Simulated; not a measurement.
Geometry relaxation, with input and output: Os (part 1 of 2)

System: Os (2 atoms in the cell).
Method: DFT, PBE, PAW with the program's default frozen-core files, scalar-relativistic, no spin polarisation.

The structure was built on a prototype by a generator; it need not be a known phase. It belongs to a series of runs on one base structure; here: cell relaxed at zero pressure. Figures and captions count atoms from 1; the log counts them from 0 in places.

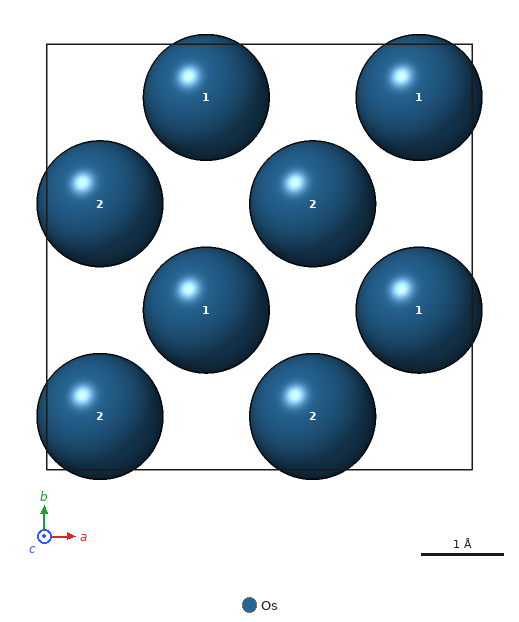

*The input geometry (spheres-only view of the cell 4 times as large as that of the calculation, set on its symmetry axes, along the c axis; atoms are numbered from 1 in the order of the input). An atom can appear more than once, as a periodic image.*

The input
```yaml
crystal:
  lattice:
    - [0.0, 2.6135632448, 2.6135632448]
    - [2.6135632448, 0.0, 2.6135632448]
    - [2.6135632448, 2.6135632448, 0.0]
  atoms:
    - { symbol: Os, position: [-0.125, -0.125, -0.125] }
    - { symbol: Os, position: [0.125, 0.125, 0.125] }
kpoints:
  mp_grid: { grid: [13, 13, 13] }
scf:
  occupations: { method: fermi_dirac, width: 0.08 }
hamiltonian:
  xc: pbe
  pseudopotentials: { kind: paw }
output:
  forces: true
  stress: true
  write_density: true
  write_potential: true
  elf: true
  volumetric_format: npy
relax:
  f_tol: 0.005
  max_steps: 40
  cell: {}
```

Hardware: 1 thread of Arm Neoverse V1, 112 GiB of memory available, shared host.

Command:
```bash
dft run input.yaml --threads 1 --pin off --max-ram 2048MiB --backend cpu --events-out ev --progress --plain --runs-dir out
```

The program's output
```
Engine: dft, aarch64-unknown-linux-gnu
Pseudopotentials: kind: paw
Pseudopotential: Os, paw, valence charge 16, recommended cutoff 420 eV (normal), Os.paw
Functional definition: PBE
  parameter kappa = 0.804
  parameter beta = 0.06672455060314922
  exchange = pbe_x(kappa = kappa, mu = beta*pi^2/3)
  correlation = pbe_c(beta = beta)
Crystal: 2 atoms, lattice volume = 35.705 Å³
Basis set: ecut = 420 eV, 725 PW (Γ), exchange–correlation on 50×50×50 points (8 copies of the dense FFT grid, shifted against one another)
Bands: 20, of which v1, the nominal top of the filled ones, is band 16 counted from 1 (15 counted from 0)
Symmetry: 48 space group operations
Space group: Fd-3m (ITA 227), of the structure as read, at distance tolerance 3.3e-5 Å
k-points: 84 of 2197
Non-local potential: Os, projectors of the file, l = 0: 3, l = 1: 2, l = 2: 2, l = 3: 1
PAW form: soft (Blöchl's): semilocal exchange-correlation on the pseudo side does not see the compensation charge
PAW one-centre angular grid: Os, 590 points (default); XC on 64 Gauss nodes
Initial density: superposition of atomic densities (neutral atoms: chi_scale 0, normalization atom), corrected by the library's trained network
Initial wavefunctions: pseudopotential atomic-orbital guess
Functional: x = pbe(κ = 0.804, μ = 0.2195149727645171), c = pbe(β = 0.06672455060314922)
SCF iter   1: F=—  HF=-22765.462522 eV  |F-HF|=—  |Δ(HF+E_count)|=         —  Δρ=1.08e-2  dr2=5.59e-2  ethr=1.77e-3  ⟨swp⟩=5.1  Hψ=7118  notcnv=0
preconditioner: auto → Kerker (q_TF=auto, 2.679 Å⁻¹)  [metal: Δε(μ)=0.069 eV  Ē_g=6.945 eV  σ=0.080 eV  W_gap=0.21  n_scr=14 (ndim 8)  ℏωp=24.9 eV  f_vac=0.000  D(μ)=1.23/eV (n_scr^D=14)]
SCF iter   2: F=—  HF=-22765.451874 eV  |F-HF|=—  |Δ(HF+E_count)|=   1.06e-2  Δρ=6.19e-3  dr2=1.93e-2  ethr=1.75e-4  ⟨swp⟩=1.0  Hψ=2352  notcnv=0
SCF iter   3: F=—  HF=-22765.446949 eV  |F-HF|=—  |Δ(HF+E_count)|=   4.93e-3  Δρ=1.17e-3  dr2=5.10e-4  ethr=6.03e-5  ⟨swp⟩=2.0  Hψ=2403  notcnv=0
SCF iter   4: F=—  HF=-22765.446934 eV  |F-HF|=—  |Δ(HF+E_count)|=   1.51e-5  Δρ=2.76e-4  dr2=3.73e-5  ethr=1.59e-6  ⟨swp⟩=2.1  Hψ=2425  notcnv=0
SCF iter   5: F=—  HF=-22765.446937 eV  |F-HF|=—  |Δ(HF+E_count)|=   3.15e-6  Δρ=7.53e-5  dr2=1.31e-6  ethr=1.16e-7  ⟨swp⟩=2.0  Hψ=2359  notcnv=0
SCF iter   6: F=-22765.446938 eV  HF=-22765.446938 eV  |F-HF|=6.81e-8  |Δ(HF+E_count)|=   1.50e-6  Δρ=1.32e-5  dr2=3.74e-8  ethr=3.13e-10  ⟨swp⟩=8.2  Hψ=10105  notcnv=0
SCF 1 converged in 6 iterations: F = -22765.446938 eV  dr2 = 3.74e-8
  greatest PAW one-centre occupation: 1.000 electrons in one spin orbital (limit 2), on the Os atom at site 1 (counted from 0), in its partial waves of l = 0
relax step   1: F+E_penalty+E_count = -22765.44693825 eV  Δ(F+E_penalty+E_count) = +0.000e0 eV  max|allowed force component| = 2.776e-17 eV/Å  Δτ_max = 0.0000 Å  P = +56.835 GPa  Ω = 35.705 Å³  (6 SCF iters, dr2 threshold 1.00e-7 eV, accepted)
Crystal: 2 atoms, lattice volume = 41.186 Å³
Basis set: ecut = 420 eV, 821 PW (Γ), exchange–correlation on 50×50×50 points (8 copies of the dense FFT grid, shifted against one another)
Initial density: handed on by an earlier stage of this run
Initial wavefunctions: those handed on with the density
iter 1 solved again at ethr=2.11e-4 eV; its pass at ethr=3.10e-3 eV (dr2=6.75e-2 eV) is discarded
SCF iter   1: F=—  HF=-22766.491444 eV  |F-HF|=—  |Δ(HF+E_count)|=         —  Δρ=1.07e-2  dr2=6.67e-2  ethr=2.11e-4  ⟨swp⟩=1.0  Hψ=8927  notcnv=0
preconditioner: auto → Kerker (q_TF=auto, 2.616 Å⁻¹)  [metal: Δε(μ)=0.067 eV  Ē_g=5.938 eV  σ=0.080 eV  W_gap=0.20  n_scr=14 (ndim 8)  ℏωp=23.1 eV  f_vac=0.003  D(μ)=1.48/eV (n_scr^D=14)]
SCF iter   2: F=—  HF=-22766.482101 eV  |F-HF|=—  |Δ(HF+E_count)|=   9.34e-3  Δρ=6.59e-3  dr2=2.75e-2  ethr=2.09e-4  ⟨swp⟩=1.0  Hψ=1680  notcnv=0
SCF iter   3: F=—  HF=-22766.475149 eV  |F-HF|=—  |Δ(HF+E_count)|=   6.95e-3  Δρ=1.50e-3  dr2=1.23e-3  ethr=8.61e-5  ⟨swp⟩=2.0  Hψ=2364  notcnv=0
SCF iter   4: F=—  HF=-22766.475349 eV  |F-HF|=—  |Δ(HF+E_count)|=   2.01e-4  Δρ=3.79e-4  dr2=6.19e-5  ethr=3.84e-6  ⟨swp⟩=2.5  Hψ=2498  notcnv=0
SCF iter   5: F=—  HF=-22766.475403 eV  |F-HF|=—  |Δ(HF+E_count)|=   5.35e-5  Δρ=1.10e-4  dr2=3.62e-6  ethr=1.94e-7  ⟨swp⟩=2.0  Hψ=2373  notcnv=0
SCF iter   6: F=-22766.475407 eV  HF=-22766.475407 eV  |F-HF|=1.21e-7  |Δ(HF+E_count)|=   4.57e-6  Δρ=1.31e-5  dr2=3.83e-8  ethr=6.25e-10  ⟨swp⟩=6.4  Hψ=10615  notcnv=0
SCF 2 converged in 6 iterations: F = -22766.475407 eV  dr2 = 3.83e-8
relax step   2: F+E_penalty+E_count = -22766.47540748 eV  Δ(F+E_penalty+E_count) = -1.028e0 eV  max|allowed force component| = 1.665e-16 eV/Å  Δτ_max = 0.0000 Å  P = +9.026 GPa  Ω = 41.186 Å³  energy of the carried Pulay correction = -2.037e-3 eV  (6 SCF iters, dr2 threshold 2.00e-7 eV, accepted)
Crystal: 2 atoms, lattice volume = 42.413 Å³
Basis set: ecut = 420 eV, 869 PW (Γ), exchange–correlation on 50×50×50 points (8 copies of the dense FFT grid, shifted against one another)
iter 1 solved again at ethr=5.98e-6 eV; its pass at ethr=3.10e-3 eV (dr2=1.91e-3 eV) is discarded
SCF iter   1: F=—  HF=-22766.517660 eV  |F-HF|=—  |Δ(HF+E_count)|=         —  Δρ=1.92e-3  dr2=1.81e-3  ethr=5.98e-6  ⟨swp⟩=1.3  Hψ=8540  notcnv=0
preconditioner: auto → Kerker (q_TF=auto, 2.603 Å⁻¹)  [metal: Δε(μ)=0.069 eV  Ē_g=5.735 eV  σ=0.080 eV  W_gap=0.21  n_scr=14 (ndim 8)  ℏωp=22.8 eV  f_vac=0.000  D(μ)=1.58/eV (n_scr^D=14)]
SCF iter   2: F=—  HF=-22766.517454 eV  |F-HF|=—  |Δ(HF+E_count)|=   2.05e-4  Δρ=1.19e-3  dr2=7.85e-4  ethr=5.66e-6  ⟨swp⟩=1.0  Hψ=1680  notcnv=0
SCF iter   3: F=—  HF=-22766.517268 eV  |F-HF|=—  |Δ(HF+E_count)|=   1.87e-4  Δρ=2.38e-4  dr2=3.23e-5  ethr=2.45e-6  ⟨swp⟩=2.0  Hψ=2358  notcnv=0
SCF iter   4: F=—  HF=-22766.517270 eV  |F-HF|=—  |Δ(HF+E_count)|=   2.75e-6  Δρ=6.62e-5  dr2=2.04e-6  ethr=1.01e-7  ⟨swp⟩=2.4  Hψ=2489  notcnv=0
iter 5 did not close the SCF: its close was put off for the readings that it lacked (scf_convergence_deferred on its scf_iter line)
SCF iter   5: F=-22766.517272 eV  HF=-22766.517272 eV  |F-HF|=1.02e-7  |Δ(HF+E_count)|=   1.57e-6  Δρ=1.74e-5  dr2=9.22e-8  ethr=6.36e-9  ⟨swp⟩=2.0  Hψ=2372  notcnv=0
SCF iter   6: F=-22766.517272 eV  HF=-22766.517272 eV  |F-HF|=4.59e-9  |Δ(HF+E_count)|=   1.22e-7  Δρ=2.41e-6  dr2=1.37e-9  ethr=2.88e-10  ⟨swp⟩=5.5  Hψ=9651  notcnv=0
SCF 3 converged in 6 iterations: F = -22766.517272 eV  dr2 = 1.37e-9
relax step   3: F+E_penalty+E_count = -22766.51727202 eV  Δ(F+E_penalty+E_count) = -4.186e-2 eV  max|allowed force component| = 1.665e-16 eV/Å  Δτ_max = 0.0000 Å  P = +2.185 GPa  Ω = 42.413 Å³  energy of the carried Pulay correction = -2.454e-3 eV  (6 SCF iters, dr2 threshold 2.00e-7 eV, accepted)
Crystal: 2 atoms, lattice volume = 42.821 Å³
iter 1 solved again at ethr=7.95e-7 eV; its pass at ethr=3.10e-3 eV (dr2=2.54e-4 eV) is discarded
SCF iter   1: F=—  HF=-22766.520105 eV  |F-HF|=—  |Δ(HF+E_count)|=         —  Δρ=6.09e-4  dr2=1.73e-4  ethr=7.95e-7  ⟨swp⟩=2.1  Hψ=8492  notcnv=0
preconditioner: auto → Kerker (q_TF=auto, 2.599 Å⁻¹)  [metal: Δε(μ)=0.061 eV  Ē_g=5.672 eV  σ=0.080 eV  W_gap=0.19  n_scr=14 (ndim 8)  ℏωp=22.7 eV  f_vac=0.000  D(μ)=1.61/eV (n_scr^D=14)]
SCF iter   2: F=—  HF=-22766.520082 eV  |F-HF|=—  |Δ(HF+E_count)|=   2.32e-5  Δρ=3.77e-4  dr2=7.45e-5  ethr=5.42e-7  ⟨swp⟩=1.0  Hψ=1680  notcnv=0
SCF iter   3: F=—  HF=-22766.520064 eV  |F-HF|=—  |Δ(HF+E_count)|=   1.77e-5  Δρ=7.23e-5  dr2=3.50e-6  ethr=2.33e-7  ⟨swp⟩=2.0  Hψ=2343  notcnv=0
iter 4 did not close the SCF: its close was put off for the readings that it lacked (scf_convergence_deferred on its scf_iter line)
SCF iter   4: F=-22766.520065 eV  HF=-22766.520065 eV  |F-HF|=1.72e-7  |Δ(HF+E_count)|=   4.49e-7  Δρ=2.20e-5  dr2=1.56e-7  ethr=1.09e-8  ⟨swp⟩=2.2  Hψ=2318  notcnv=0
iter 5 did not close the SCF: its close was put off for the readings that it lacked (scf_convergence_deferred on its scf_iter line)
SCF iter   5: F=-22766.520065 eV  HF=-22766.520065 eV  |F-HF|=1.15e-8  |Δ(HF+E_count)|=   1.83e-7  Δρ=4.29e-6  dr2=7.90e-9  ethr=4.88e-10  ⟨swp⟩=2.0  Hψ=2323  notcnv=0
SCF iter   6: F=-22766.520065 eV  HF=-22766.520065 eV  |F-HF|=2.33e-10  |Δ(HF+E_count)|=   1.28e-8  Δρ=6.19e-7  dr2=7.74e-11  ethr=2.47e-11  ⟨swp⟩=5.0  Hψ=9050  notcnv=0
SCF 4 converged in 6 iterations: F = -22766.520065 eV  dr2 = 7.74e-11
relax step   4: F+E_penalty+E_count = -22766.52006502 eV  Δ(F+E_penalty+E_count) = -2.793e-3 eV  max|allowed force component| = 1.897e-16 eV/Å  Δτ_max = 0.0000 Å  P = +0.135 GPa  Ω = 42.821 Å³  energy of the carried Pulay correction = -2.590e-3 eV  (6 SCF iters, dr2 threshold 2.00e-7 eV, accepted)
Crystal: 2 atoms, lattice volume = 42.848 Å³
iter 1 solved again at ethr=3.30e-9 eV; its pass at ethr=3.10e-3 eV (dr2=1.06e-6 eV) is discarded
SCF iter   1: F=—  HF=-22766.520072 eV  |F-HF|=—  |Δ(HF+E_count)|=         —  Δρ=4.01e-5  dr2=7.33e-7  ethr=3.30e-9  ⟨swp⟩=2.1  Hψ=8315  notcnv=0
preconditioner: auto → Kerker (q_TF=auto, 2.599 Å⁻¹)  [metal: Δε(μ)=0.060 eV  Ē_g=5.668 eV  σ=0.080 eV  W_gap=0.19  n_scr=14 (ndim 8)  ℏωp=22.7 eV  f_vac=0.000  D(μ)=1.61/eV (n_scr^D=14)]
SCF iter   2: F=—  HF=-22766.520068 eV  |F-HF|=—  |Δ(HF+E_count)|=   4.79e-6  Δρ=2.48e-5  dr2=3.15e-7  ethr=2.29e-9  ⟨swp⟩=1.0  Hψ=1680  notcnv=0
iter 3 did not close the SCF: its close was put off for the readings that it lacked (scf_convergence_deferred on its scf_iter line)
SCF iter   3: F=-22766.520068 eV  HF=-22766.520068 eV  |F-HF|=6.84e-10  |Δ(HF+E_count)|=   7.35e-8  Δρ=4.70e-6  dr2=1.48e-8  ethr=9.84e-10  ⟨swp⟩=2.0  Hψ=2343  notcnv=0
iter 4 did not close the SCF: its close was put off for the readings that it lacked (scf_convergence_deferred on its scf_iter line)
SCF iter   4: F=-22766.520068 eV  HF=-22766.520068 eV  |F-HF|=7.06e-10  |Δ(HF+E_count)|=   1.92e-9  Δρ=1.43e-6  dr2=6.58e-10  ethr=4.62e-11  ⟨swp⟩=2.2  Hψ=2312  notcnv=0
iter 5 did not close the SCF: its close was put off for the readings that it lacked (scf_convergence_deferred on its scf_iter line)
SCF iter   5: F=-22766.520068 eV  HF=-22766.520068 eV  |F-HF|=3.27e-11  |Δ(HF+E_count)|=  7.57e-10  Δρ=2.80e-7  dr2=3.34e-11  ethr=2.06e-12  ⟨swp⟩=2.0  Hψ=2325  notcnv=0
SCF iter   6: F=-22766.520068 eV  HF=-22766.520068 eV  |F-HF|=7.28e-12  |Δ(HF+E_count)|=  4.37e-11  Δρ=4.04e-8  dr2=3.27e-13  ethr=1.00e-12  ⟨swp⟩=4.2  Hψ=7213  notcnv=0
SCF 5 converged in 6 iterations: F = -22766.520068 eV  dr2 = 3.27e-13
relax step   5: F+E_penalty+E_count = -22766.52006761 eV  Δ(F+E_penalty+E_count) = -2.584e-6 eV  max|allowed force component| = 1.527e-16 eV/Å  Δτ_max = 0.0000 Å  P = +0.002 GPa  Ω = 42.848 Å³  energy of the carried Pulay correction = -2.599e-3 eV  (6 SCF iters, accepted)
Basis set: ecut = 420 eV, 869 PW (Γ), exchange–correlation on 54×54×54 points (8 copies of the dense FFT grid, shifted against one another)
Initial wavefunctions: pseudopotential atomic-orbital guess (no wavefunctions were taken with the density)
iter 1 solved again at ethr=3.82e-7 eV; its pass at ethr=3.10e-3 eV (dr2=1.22e-4 eV) is discarded
SCF iter   1: F=—  HF=-22766.521080 eV  |F-HF|=—  |Δ(HF+E_count)|=         —  Δρ=1.08e-3  dr2=1.75e-5  ethr=3.82e-7  ⟨swp⟩=3.0  Hψ=11121  notcnv=0
preconditioner: auto → Kerker (q_TF=auto, 2.599 Å⁻¹)  [metal: Δε(μ)=0.060 eV  Ē_g=5.667 eV  σ=0.080 eV  W_gap=0.19  n_scr=14 (ndim 8)  ℏωp=22.7 eV  f_vac=0.000  D(μ)=1.61/eV (n_scr^D=14)]
SCF iter   2: F=—  HF=-22766.522938 eV  |F-HF|=—  |Δ(HF+E_count)|=   1.86e-3  Δρ=5.48e-4  dr2=4.11e-6  ethr=5.47e-8  ⟨swp⟩=2.0  Hψ=2245  notcnv=0
SCF iter   3: F=—  HF=-22766.523582 eV  |F-HF|=—  |Δ(HF+E_count)|=   6.44e-4  Δρ=2.67e-5  dr2=2.97e-8  ethr=1.28e-8  ⟨swp⟩=2.2  Hψ=2232  notcnv=0
SCF iter   4: F=—  HF=-22766.523583 eV  |F-HF|=—  |Δ(HF+E_count)|=   3.33e-7  Δρ=2.66e-6  dr2=3.69e-9  ethr=9.27e-11  ⟨swp⟩=2.0  Hψ=2264  notcnv=0
SCF iter   5: F=—  HF=-22766.523583 eV  |F-HF|=—  |Δ(HF+E_count)|=   3.96e-9  Δρ=7.53e-7  dr2=4.48e-10  ethr=1.15e-11  ⟨swp⟩=2.2  Hψ=2259  notcnv=0
SCF iter   6: F=-22766.523583 eV  HF=-22766.523583 eV  |F-HF|=0.00e0  |Δ(HF+E_count)|=  1.42e-10  Δρ=1.58e-7  dr2=9.33e-12  ethr=1.00e-12  ⟨swp⟩=4.0  Hψ=7910  notcnv=0
SCF 6 converged in 6 iterations: F = -22766.523583 eV  dr2 = 9.33e-12
relax step   6: F+E_penalty+E_count = -22766.52358262 eV  Δ(F+E_penalty+E_count) = -3.515e-3 eV  max|allowed force component| = 1.573e-16 eV/Å  Δτ_max = 0.0000 Å  P = +0.163 GPa  Ω = 42.848 Å³  stress off target by 1.63e-1 GPa  SCF on the basis re-selected at this cell (its energy is not comparable with the rows above)  (6 SCF iters)
basis re-selected at this cell: Δ(F+E_penalty+E_count) = -3.515e-3 eV, ΔP = +0.161 GPa vs the last step (what re-selecting the basis moved, of the pressure what is left beyond the Pulay correction that the steps carried, after the strain that the cell walked since its last selection, with what the two solves' SCF thresholds leave and, on support functions, any second-order correction that the steps lacked; it is no measure of the basis error at this ecutwfc). The dense FFT grid was sized anew with the basis: this SCF ran on 27×27×27 points, the steps before it on 25×25×25, so part of this shift can come from that change (see relax.cell in the input reference). This SCF's stress stands 1.63e-1 GPa from its target on what of the cell is left free (relax.cell.stress_tol is 5.00e-2 GPa) and its largest allowed force component is 1.57e-16 eV/Å (relax.f_tol is 5.00e-3 eV/Å): not within both, so this SCF does not close the relaxation
Crystal: 2 atoms, lattice volume = 42.881 Å³
iter 1 solved again at ethr=4.89e-9 eV; its pass at ethr=3.10e-3 eV (dr2=1.56e-6 eV) is discarded
```

Cost: the run behind this (2 atoms in its input) needed 29 s of wall time on one thread of Arm Neoverse V1. The machine was shared, and the program was a development build.
